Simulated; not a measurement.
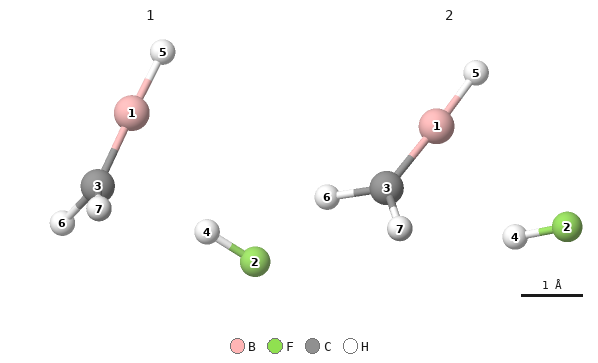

Two geometries of CH4BF, drawn at one scale. One is the start of a relaxation, the other its converged end. Style: ball-and-stick. Shown from a free direction.

These are results of RKS r2SCAN-D4/def2-TZVP, not measurements. Set-up: no spin polarisation; force threshold 0.03 eV/Å; at most 50 steps.

Which of the two is the end point?

Answer. Structure 1 is the relaxed one. The run was meant to prepare an end point of a later path (reaction) calculation, from a guessed geometry; whether the relaxed structure still is that end point isn't judged here. The energy falls by 0.100 eV in 8 accepted moves (10 points after the start). Largest force component: 1.1 eV/Å at the start, 0.022 eV/Å at the end. The line search rejected the trial steps at points 2, 9 of the run, counted from 0. The largest move after the best rigid fit is that of H6, 0.75 Å. Largest moves by element: H 0.75 Å, F 0.66 Å, B 0.24 Å, C 0.17 Å. Among the contacts that change: F2–H4 0.916 → 0.945 Å. Bond angles that change, for instance: B1–C3–H7 125.4° → 122.9°, B1–C3–H6 120.0° → 122.3°.

Limits of the set-up: the start holds two separate molecules, 2.2 Å apart at their closest, whose relative position is a soft coordinate.

The r2SCAN-D4/def2-TZVP relaxation behind this (7 atoms in its input) took 20 s of wall time on 4 threads of Arm Neoverse N1, with a peak memory of 0.18 GiB. Launch command: `dft run input.yaml --threads 4 --pin off --max-ram 5120MiB --backend cpu --events-out ev --progress --plain --runs-dir out`. The host was shared, and the program was a development build.
